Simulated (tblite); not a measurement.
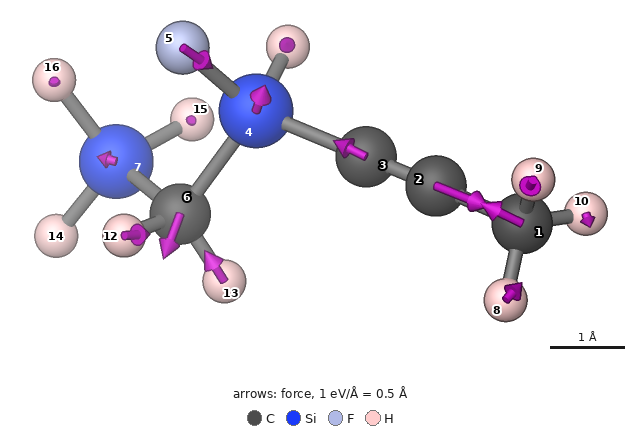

Starting geometry of C4H9FSi2 with the computed forces as purple arrows. The picture is a ball-and-stick view, seen from a free direction.

All numbers below come from tblite, GFN2-xTB geometry optimisation, gas phase. 

**Is this structure relaxed? If not, where do the atoms go?**

It isn't relaxed: the largest force vector, on a C atom, is 1.93 eV/Å. The final displacements have little in common with the starting forces (cosine between the two patterns 0.10). After 124 geometry steps the energy has fallen by 32.8 kJ/mol. The atom that moves furthest after the best rigid fit is an H atom (0.91 Å). By element the largest moves are H 0.91 Å, F 0.57 Å, Si 0.42 Å, C 0.41 Å. Some distances before and after: F–Si 1.671 → 1.618 Å, C–C 1.480 → 1.445 Å, C–H 1.126 → 1.091 Å, C–Si 1.864 → 1.894 Å. Bond angles that change, for instance: Si–C–Si 105.1° → 115.2°, H–C–H 115.9° → 109.0°, C–Si–H 109.6° → 114.9°. Among other motions, groups turn about C–Si by about 30°. Cost: 0.73 s on 1 thread of Arm Neoverse V2 (shared host).
